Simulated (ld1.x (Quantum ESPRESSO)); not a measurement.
# Pseudopotential generation for Zr: PAW, Wu–Cohen

Aim: build the potential from the settings below, then test how well it stands in for the atom: other configurations, scattering, ghost states and the plane-wave cutoff that it needs.

Method: ld1.x (Quantum ESPRESSO) 7.5, Wu–Cohen, non-relativistic.

### 1 The design

Typed settings, in words:

```
element                 : zirconium (Zr, Z = 40)
type                    : PAW
frozen core             : [Ar] 3d10
valence charge          : 12
reference configuration : 4s2 4p6 4d2 5s1.75 5p0 (charge +0.25)
partial waves           : 4s (bound): rcut 1.60, rcutus 1.85 bohr; 5s (bound): rcut 1.60, rcutus 1.85 bohr; 4p (bound): rcut 1.80, rcutus 2.35 bohr; 5p (bound, empty): rcut 1.80, rcutus 2.35 bohr; 4d (bound): rcut 1.45, rcutus 1.85 bohr; 4d channel at -0.1 Ry: rcut 1.45, rcutus 1.85 bohr
local potential         : all-electron potential smoothed inside 2.25 bohr (lloc = -1)
core correction         : a·sin(br)/r model core, default radius (core density twice the valence density)
augmentation charge     : BESSEL, radius 1.05 bohr
```

An earlier all-electron run gives the scale for the radii.

All-electron outer shells of the reference configuration (Wu–Cohen, non-relativistic, ld1.x):

```json
{"shell": "3p", "level (eV)": "-315.16", "outermost node (bohr)": "0.18", "outermost maximum (bohr)": "0.41"}
{"shell": "3d", "level (eV)": "-179.42", "outermost node (bohr)": "–", "outermost maximum (bohr)": "0.35"}
{"shell": "4s", "level (eV)": "-53.73", "outermost node (bohr)": "0.56", "outermost maximum (bohr)": "1.10"}
{"shell": "4p", "level (eV)": "-33.76", "outermost node (bohr)": "0.57", "outermost maximum (bohr)": "1.19"}
{"shell": "5s", "level (eV)": "-5.61", "outermost node (bohr)": "1.50", "outermost maximum (bohr)": "3.19"}
{"shell": "4d", "level (eV)": "-5.46", "outermost node (bohr)": "0.58", "outermost maximum (bohr)": "1.59"}
{"shell": "5p", "level (eV)": "-2.60", "outermost node (bohr)": "1.70", "outermost maximum (bohr)": "4.00"}
```

### 2 Generating the potential

Zr.in

```
 &input
   title='Zr', zed=40., rel=0, dft='WC', iswitch=3,
   config='[Kr] 4d2 5s1.75 5p0',
   nld=3, rlderiv=2.55, eminld=-6.0, emaxld=5.0, deld=0.02
 /
 &inputp
   pseudotype=3, lpaw=.true., tm=.true., lloc=-1, rcloc=2.25,
   nlcc=.true.,
   which_augfun='BESSEL', rmatch_augfun=1.05,
   file_pseudopw='Zr.UPF', file_wfcaegen='ae.wfc', file_wfcncgen='nc.wfc', file_beta='beta', file_chi='chi', file_wfcusgen='us.wfc'
 /
6
4S  1  0   2.00   0.00  1.60  1.85  0.0
5S  2  0   1.75   0.00  1.60  1.85  0.0
4P  2  1   6.00   0.00  1.80  2.35  0.0
5P  3  1   0.00   0.00  1.80  2.35  0.0
4D  3  2   2.00   0.00  1.45  1.85  0.0
4D  3  2   0.00  -0.10  1.45  1.85  0.0
 &test
   configts(1)='4s2 4p6 4d2 5s1.75 5p0'
 /
```

The run is started by

```sh
$ ld1.x < Zr.in > Zr.out
```

The output, Zr.out (without the banner and most projector matrices):

```text
     Program LD1 v.7.5
     --------------------------- All-electron run ----------------------------

     Zr

     atomic number is 40.00
     dft =WC   lsd =0 sic =0 latt =0  beta=0.20 tr2=1.0E-14
     Exchange-correlation= WC
                           (   1   4  11   4   0   0   0)
     mesh =1225 r(mesh) = 100.59681 a.u. xmin = -7.00 dx = 0.01250
     1 Ry =  13.60569312 eV

     n l     nl                  e(Ry)          e(Ha)          e(eV)
     1 0     1S 1( 2.00)     -1280.2959      -640.1480    -17419.3138
     2 0     2S 1( 2.00)      -174.7560       -87.3780     -2377.6762
     2 1     2P 1( 6.00)      -160.2122       -80.1061     -2179.7974
     3 0     3S 1( 2.00)       -28.6289       -14.3144      -389.5154
     3 1     3P 1( 6.00)       -23.1635       -11.5817      -315.1551
     4 0     4S 1( 2.00)        -3.9490        -1.9745       -53.7295
     4 1     4P 1( 6.00)        -2.4811        -1.2406       -33.7577
     3 2     3D 1(10.00)       -13.1874        -6.5937      -179.4238
     4 2     4D 1( 2.00)        -0.4014        -0.2007        -5.4618
     5 0     5S 1( 1.75)        -0.4121        -0.2060        -5.6064
     5 1     5P 1( 0.00)        -0.1909        -0.0955        -2.5978

     final scf error:  7.3E-15 reached in  38 iterations

     Etot =   -7079.692110 Ry,   -3539.846055 Ha,  -96324.118250 eV

     Ekin =    7076.168633 Ry,    3538.084317 Ha,   96276.178914 eV
     Encl =  -16857.760659 Ry,   -8428.880330 Ha, -229361.518270 eV
     Eh   =    2924.621923 Ry,    1462.310962 Ha,   39791.508390 eV
     Exc  =    -222.722007 Ry,    -111.361004 Ha,   -3030.287283 eV

     normalization and overlap integrals

     s(1S/1S) =  1.000000  <r> =   0.0382  <r2> =    0.0019  r(max) =   0.0253
     s(2S/2S) =  1.000000  <r> =   0.1674  <r2> =    0.0330  r(max) =   0.1421
     s(2P/2P) =  1.000000  <r> =   0.1437  <r2> =    0.0252  r(max) =   0.1120
     s(3S/3S) =  1.000000  <r> =   0.4703  <r2> =    0.2534  r(max) =   0.4215
     s(3P/3P) =  1.000000  <r> =   0.4673  <r2> =    0.2543  r(max) =   0.4060
     s(4S/4S) =  1.000000  <r> =   1.2395  <r2> =    1.7430  r(max) =   1.1036
     s(4P/4P) =  1.000000  <r> =   1.3778  <r2> =    2.1803  r(max) =   1.1896
     s(3D/3D) =  1.000000  <r> =   0.4516  <r2> =    0.2464  r(max) =   0.3451
     s(4D/4D) =  1.000000  <r> =   2.2048  <r2> =    6.0151  r(max) =   1.5859
     s(5S/5S) =  1.000000  <r> =   3.6946  <r2> =   15.5047  r(max) =   3.1935
     s(5P/5P) =  1.000000  <r> =   4.8083  <r2> =   26.6212  r(max) =   3.9993

     ------------------------ End of All-electron run ------------------------

     --------------------- Generating PAW atomic setup --------------------

      Generating local potential from pseudized AE potential:
      Matching radius rcloc =   2.2500

      Local pseudo, rcloc= 2.250 Estimated cut-off energy=     4.87 Ry

      Computing core charge for nlcc:

       r > 0.80 : true rho core
       r < 0.80 : rho core = a sin(br)/r    a=  21.09  b=   3.40

      Integrated core pseudo-charge :   6.30
      Wfc-us  4S rcutus= 1.842  Estimated cut-off energy=    15.79 Ry
      Wfc-us  5S rcutus= 1.842  Estimated cut-off energy=    31.15 Ry
      Wfc-us  4P rcutus= 2.366  Estimated cut-off energy=    15.40 Ry
      Wfc-us  5P rcutus= 2.366  Estimated cut-off energy=    28.91 Ry
      Wfc-us  4D rcutus= 1.842  Estimated cut-off energy=    33.13 Ry
      Wfc-us  4D rcutus= 1.842  Estimated cut-off energy=    33.87 Ry

     Required augmentation: BESSEL   radius:    1.050000
     Suggested rho cutoff for augmentation:  87.86 Ry

     Estimated PAW energy = -300.845500 Ryd

     The PAW screened D coefficients
     3.37916     1.37034     0.00000     0.00000     0.00000     0.00000
     1.37034     0.47911     0.00000     0.00000     0.00000     0.00000
     0.00000     0.00000    -1.14432     0.28435     0.00000     0.00000
     0.00000     0.00000     0.28435    -0.05832     0.00000     0.00000
     0.00000     0.00000     0.00000     0.00000    -0.42488    -0.33025
     0.00000     0.00000     0.00000     0.00000    -0.33025    -0.25623

     The PAW descreened D coefficients (US)
    -1.57215    -0.74628     0.00000     0.00000     0.00000     0.00000
    -0.74628    -0.42399     0.00000     0.00000     0.00000     0.00000
     0.00000     0.00000     1.92285    -1.18740     0.00000     0.00000
     0.00000     0.00000    -1.18740    -1.75862     0.00000     0.00000
     0.00000     0.00000     0.00000     0.00000    -0.20407    -0.14373
     0.00000     0.00000     0.00000     0.00000    -0.14373    -0.09960

     ------------------- End of pseudopotential generation -------------------

     [... the all-electron block is printed once more ...]


     Computing logarithmic derivative in   2.53423
     Computing logarithmic derivative in   2.53423
     Computing the partial wave expansion
     R is outside the sphere for l=    0 j= 0.00
     R is outside the sphere for l=    0 j= 0.00
     R is outside the sphere for l=    1 j= 0.00
     R is outside the sphere for l=    1 j= 0.00
     R is outside the sphere for l=    2 j= 0.00
     R is outside the sphere for l=    2 j= 0.00

     ---------------------- Testing the pseudopotential ----------------------

     Zr

     atomic number is 40.00   valence charge is 12.00
     dft = SLA  PW   WCX  PBC   lsd =0 sic =0 latt =0  beta=0.20 tr2=1.0E-14
     mesh =1225 r(mesh) = 100.59681 xmin = -7.00 dx = 0.01250

     n l     nl             e AE (Ry)        e PS (Ry)    De AE-PS (Ry)
     1 0     4S   1( 2.00)       -3.94904       -3.94904        0.00000
     2 1     4P   1( 6.00)       -2.48115       -2.48113       -0.00001
     3 2     4D   1( 2.00)       -0.40143       -0.40143       -0.00000
     2 0     5S   1( 1.75)       -0.41206       -0.41206        0.00000
     3 1     5P   1( 0.00)       -0.19094       -0.19094        0.00000

     eps = 5.8E-16  iter =  6

     Etot =   -7079.692110 Ry,   -3539.846055 Ha,  -96324.118250 eV
     Etotps =  -300.845498 Ry,    -150.422749 Ha,   -4093.211525 eV

     Ekin =     134.383717 Ry,      67.191858 Ha,    1828.383611 eV
     Encl =    -284.652875 Ry,    -142.326438 Ha,   -3872.899668 eV
     Ehrt =      72.145694 Ry,      36.072847 Ha,     981.592173 eV
     Ecxc =    -222.722034 Ry,    -111.361017 Ha,   -3030.287642 eV
     (Ecc =     -13.434590 Ry,      -6.717295 Ha,    -182.786905 eV)

     ---------------------- End of pseudopotential test ----------------------
```

Run time: 2 s. Hardware: 1 thread, shared host. (Generation and the later configuration tests together.)

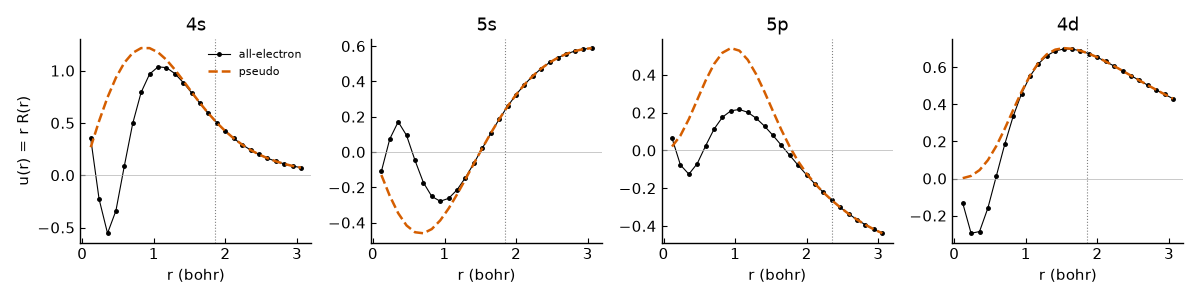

Bound waves of the atom and their pseudo partners (4s, 5s, 5p, 4d), with the matching radii dotted. The curves join 26 sampled radii, too few to resolve the innermost nodes.

### 3 Transferability test

Zr.test.in

```
 &input
   title='Zr', zed=40., rel=0, dft='WC', iswitch=2,
   config='[Kr] 4d2 5s1.75 5p0'
 /
 &test
   file_pseudo='Zr.UPF', nconf=8,
   configts(1)='4s2 4p6 4d2 5s1.75 5p0',
   configts(2)='4s2 4p6 4d2 5s2 5p0',
   configts(3)='4s2 4p6 4d2 5s1 5p0',
   configts(4)='4s2 4p6 4d2 5s0 5p0',
   configts(5)='4s2 4p5 4d2 5s2 5p0',
   configts(6)='4s2 4p6 4d2.5 5s1.5 5p0',
   configts(7)='4s2 4p6 4d2 5s0 5p2',
   configts(8)='4s2 4p6 4d2 5s1.5 5p0'
 /
```

The run is started by

```sh
$ ld1.x < Zr.test.in > Zr.test.out
```

Zr.test.out, the pseudopotential blocks:

```text
     ---------------------- Testing the pseudopotential ----------------------

     Zr

     atomic number is 40.00   valence charge is 12.00
     dft =SLA  PW   WCX  PBC   lsd =0 sic =0 latt =0  beta=0.20 tr2=1.0E-14
     mesh =1225 r(mesh) = 100.59681 xmin = -7.00 dx = 0.01250

     n l     nl             e AE (Ry)        e PS (Ry)    De AE-PS (Ry)
     1 0     4S   1( 2.00)       -3.94904       -3.94904        0.00000
     2 1     4P   1( 6.00)       -2.48115       -2.48113       -0.00001
     3 2     4D   1( 2.00)       -0.40143       -0.40143       -0.00000
     2 0     5S   1( 1.75)       -0.41206       -0.41206        0.00000
     3 1     5P   1( 0.00)       -0.19094       -0.19094        0.00000

     eps = 5.8E-16  iter =  6

     Etot =   -7079.692110 Ry,   -3539.846055 Ha,  -96324.118248 eV
     Etotps =  -300.845498 Ry,    -150.422749 Ha,   -4093.211525 eV

     Ekin =     134.383717 Ry,      67.191858 Ha,    1828.383612 eV
     Encl =    -284.652875 Ry,    -142.326438 Ha,   -3872.899668 eV
     Ehrt =      72.145694 Ry,      36.072847 Ha,     981.592173 eV
     Ecxc =    -222.722034 Ry,    -111.361017 Ha,   -3030.287642 eV
     (Ecc =     -13.434590 Ry,      -6.717295 Ha,    -182.786905 eV)

     ---------------------- End of pseudopotential test ----------------------

     ---------------------- Testing the pseudopotential ----------------------

     Zr

     [...]
     n l     nl             e AE (Ry)        e PS (Ry)    De AE-PS (Ry)
     1 0     4S   1( 2.00)       -3.83553       -3.83556        0.00002
     2 1     4P   1( 6.00)       -2.36749       -2.36746       -0.00003
     3 2     4D   1( 2.00)       -0.29161       -0.29161        0.00000
     2 0     5S   1( 2.00)       -0.31678       -0.31678        0.00000
     3 1     5P   1( 0.00)       -0.10860       -0.10862        0.00002

     eps = 1.1E-15  iter =  9

     Etot =   -7079.783149 Ry,   -3539.891574 Ha,  -96325.356901 eV
     Etotps =  -300.936536 Ry,    -150.468268 Ha,   -4094.450164 eV
     dEtot_ae =      -0.091039 Ry
     dEtot_ps =      -0.091038 Ry,   Delta E=      -0.000001 Ry

     [...]
     ---------------------- End of pseudopotential test ----------------------

     ---------------------- Testing the pseudopotential ----------------------

     Zr

     [...]
     n l     nl             e AE (Ry)        e PS (Ry)    De AE-PS (Ry)
     1 0     4S   1( 2.00)       -4.32263       -4.32258       -0.00005
     2 1     4P   1( 6.00)       -2.85475       -2.85490        0.00016
     3 2     4D   1( 2.00)       -0.75862       -0.75860       -0.00002
     2 0     5S   1( 1.00)       -0.71242       -0.71242       -0.00000
     3 1     5P   1( 0.00)       -0.45558       -0.45565        0.00007

     eps = 7.6E-15  iter =  9

     Etot =   -7079.271449 Ry,   -3539.635725 Ha,  -96318.394870 eV
     Etotps =  -300.424845 Ry,    -150.212422 Ha,   -4087.488245 eV
     dEtot_ae =       0.420661 Ry
     dEtot_ps =       0.420653 Ry,   Delta E=       0.000007 Ry

     [...]
     ---------------------- End of pseudopotential test ----------------------

     ---------------------- Testing the pseudopotential ----------------------

     Zr

     [...]
     n l     nl             e AE (Ry)        e PS (Ry)    De AE-PS (Ry)
     1 0     4S   1( 2.00)       -4.88810       -4.88778       -0.00032
     2 1     4P   1( 6.00)       -3.41838       -3.41884        0.00047
     3 2     4D   1( 2.00)       -1.28777       -1.28761       -0.00016
     2 0     5S   1( 0.00)       -1.13685       -1.13675       -0.00010
     3 1     5P   1( 0.00)       -0.83738       -0.83879        0.00141

     eps = 4.4E-15  iter = 11

     Etot =   -7078.350912 Ry,   -3539.175456 Ha,  -96305.870329 eV
     Etotps =  -299.504339 Ry,    -149.752169 Ha,   -4074.964121 eV
     dEtot_ae =       1.341197 Ry
     dEtot_ps =       1.341159 Ry,   Delta E=       0.000038 Ry

     [...]
     ---------------------- End of pseudopotential test ----------------------

     ---------------------- Testing the pseudopotential ----------------------

     Zr

     [...]
     n l     nl             e AE (Ry)        e PS (Ry)    De AE-PS (Ry)
     1 0     4S   1( 2.00)       -4.71048       -4.73171        0.02123  !
     2 1     4P   1( 5.00)       -3.21372       -3.24682        0.03310  !
     3 2     4D   1( 2.00)       -1.01011       -1.02602        0.01591  !
     2 0     5S   1( 2.00)       -0.82309       -0.82214       -0.00095
     3 1     5P   1( 0.00)       -0.53244       -0.56102        0.02858  !

     eps = 2.5E-15  iter = 19

     Etot =   -7077.006065 Ry,   -3538.503033 Ha,  -96287.572750 eV
     Etotps =  -298.149152 Ry,    -149.074576 Ha,   -4056.525871 eV
     dEtot_ae =       2.686045 Ry
     dEtot_ps =       2.696346 Ry,   Delta E=      -0.010301 Ry

     [...]
     ---------------------- End of pseudopotential test ----------------------

     ---------------------- Testing the pseudopotential ----------------------

     Zr

     [...]
     n l     nl             e AE (Ry)        e PS (Ry)    De AE-PS (Ry)
     1 0     4S   1( 2.00)       -3.74525       -3.74484       -0.00041
     2 1     4P   1( 6.00)       -2.28221       -2.28111       -0.00110
     3 2     4D   1( 2.50)       -0.23345       -0.23329       -0.00016
     2 0     5S   1( 1.50)       -0.29066       -0.29068        0.00003
     3 1     5P   1( 0.00)       -0.09413       -0.09453        0.00040

     eps = 4.3E-15  iter = 13

     Etot =   -7079.762311 Ry,   -3539.881156 Ha,  -96325.073392 eV
     Etotps =  -300.915643 Ry,    -150.457821 Ha,   -4094.165894 eV
     dEtot_ae =      -0.070202 Ry
     dEtot_ps =      -0.070145 Ry,   Delta E=      -0.000057 Ry

     [...]
     ---------------------- End of pseudopotential test ----------------------

     ---------------------- Testing the pseudopotential ----------------------

     Zr

     [...]
     n l     nl             e AE (Ry)        e PS (Ry)    De AE-PS (Ry)
     1 0     4S   1( 2.00)       -4.00215       -3.96908       -0.03307  !
     2 1     4P   1( 6.00)       -2.53297       -2.49050       -0.04247  !
     3 2     4D   1( 2.00)       -0.43193       -0.41170       -0.02023  !
     2 0     5S   1( 0.00)       -0.40617       -0.39684       -0.00933  !
     3 1     5P   1( 2.00)       -0.18486       -0.18532        0.00046

     eps = 7.6E-15  iter = 22

     Etot =   -7079.352574 Ry,   -3539.676287 Ha,  -96319.498637 eV
     Etotps =  -300.510515 Ry,    -150.255257 Ha,   -4088.653844 eV
     dEtot_ae =       0.339535 Ry
     dEtot_ps =       0.334983 Ry,   Delta E=       0.004552 Ry

     [...]
     ---------------------- End of pseudopotential test ----------------------

     ---------------------- Testing the pseudopotential ----------------------

     Zr

     [...]
     n l     nl             e AE (Ry)        e PS (Ry)    De AE-PS (Ry)
     1 0     4S   1( 2.00)       -4.06836       -4.06835       -0.00002
     2 1     4P   1( 6.00)       -2.60054       -2.60057        0.00003
     3 2     4D   1( 2.00)       -0.51620       -0.51619       -0.00001
     2 0     5S   1( 1.50)       -0.51023       -0.51024        0.00000
     3 1     5P   1( 0.00)       -0.27680       -0.27679       -0.00000

     eps = 9.8E-15  iter =  8

     Etot =   -7079.576874 Ry,   -3539.788437 Ha,  -96322.550392 eV
     Etotps =  -300.730266 Ry,    -150.365133 Ha,   -4091.643719 eV
     dEtot_ae =       0.115235 Ry
     dEtot_ps =       0.115232 Ry,   Delta E=       0.000004 Ry

     [...]
     ---------------------- End of pseudopotential test ----------------------
```

Excitation and ionisation energies from 4s2 4p6 4d2 5s1.75 5p0, with the error of the potential.

```tsv
valence configuration	charge	ΔE all-electron (eV)	error AE − PS (meV)
4s2 4p6 4d2 5s2 5p0	0	-1.239	0.0
4s2 4p6 4d2 5s1 5p0	+1	5.723	+0.1
4s2 4p6 4d2 5s0 5p0	+2	18.248	+0.5
4s2 4p5 4d2 5s2 5p0	+1	36.546	-140
4s2 4p6 4d2.5 5s1.5 5p0	0	-0.955	-0.8
4s2 4p6 4d2 5s0 5p2	0	4.620	+62
4s2 4p6 4d2 5s1.5 5p0	+0.5	1.568	+0.1
```

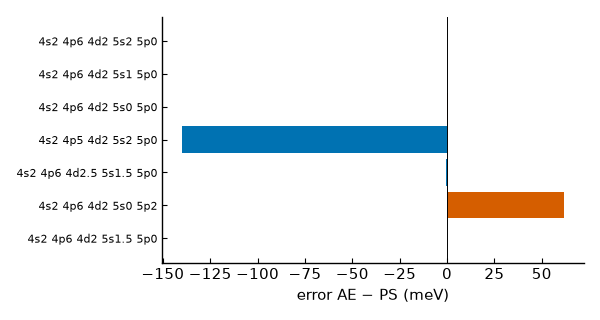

Error of the potential in each test configuration.

### 4 Does it scatter like the atom?

Taken from the files of the generation run. The phase is arctan(r·u′/u) with u = r·R, unwrapped, with energies in Ry. A pole is an energy at which the radial function vanishes at the test radius. The pseudo phase is shifted by a multiple of π to meet the all-electron one at the reference energy. Levels narrower than the energy grid can be missing from the poles. Left out: s, p, where the overlap operator is not positive , so their phases aren't trusted. The last column is the largest difference on the grid between −1 and +1 Ry.

```tsv
channel	radius (bohr)	reference (Ry)	poles AE	poles PS	window around the reference with phases within 0.05 rad (Ry)	largest difference near zero (rad)
d	2.53	-0.40	0.41	0.41	the whole range	0.000
```

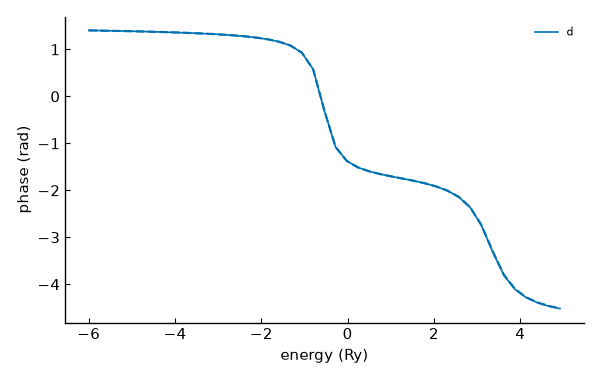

Phases by channel: all-electron solid, pseudo dashed.

### 5 Cutoff and ghost test in a Bessel basis

This step uses the generator's waves and projectors in a separate script. Basis: spherical Bessel functions vanishing at 20 bohr, q² up to the cutoff; potential fixed at the reference.

No cutoffs are read. The overlap operator is not positive in s, p (lowest eigenvalue -0.609), so the test is not defined there. The ghost test is not conclusive.

### 6 Outcome

| quantity | value |
| --- | --- |
| cutoffs | not determined |
| bound ghosts | not determined |
| largest test error (AE − PS) | -140 meV, for 4s2 4p5 4d2 5s2 5p0 |
| largest phase difference near zero energy, channels read | 0.000 rad |
| lowest eigenvalue of the overlap (Bessel basis) | -0.609 (s) |

In words: The overlap operator is not positive definite in s, p, so a plane-wave run would break down once the basis is large enough. The worst unpolarised test, 4s2 4p5 4d2 5s2 5p0, is off by 140 meV on 36.5 eV; by total energies transferability rates as poor. No cutoffs are read. Ghosts could not be judged. Near zero energy the phases of the channels with partial waves that could be evaluated agree within 0.001 rad. All of this concerns the isolated atom, not yet a solid.
